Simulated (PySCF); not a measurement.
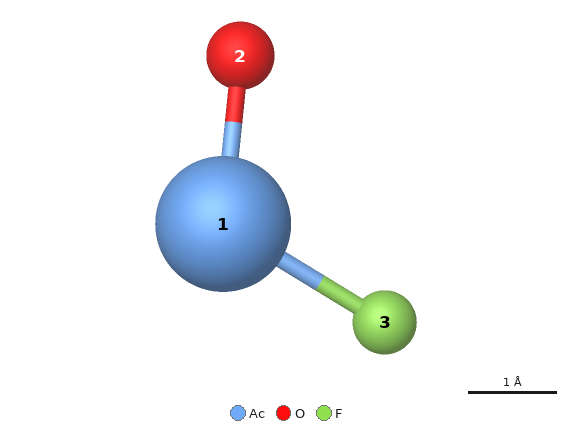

The atoms are numbered. The species is neutral and a spin singlet. Computed geometry: PBE0/RSC97/def2-SVP with core potentials optimisation.

List the bonds and their lengths.

```json
{"bond": "Ac1–O2", "length (Å)": "1.965"}
{"bond": "Ac1–F3", "length (Å)": "2.200"}
```

The search tried a few shapes and spins; others may lie lower.

Run time: the run behind this (3 atoms in its input) took 2.4 min (wall time) on 2 threads (processor not recorded).
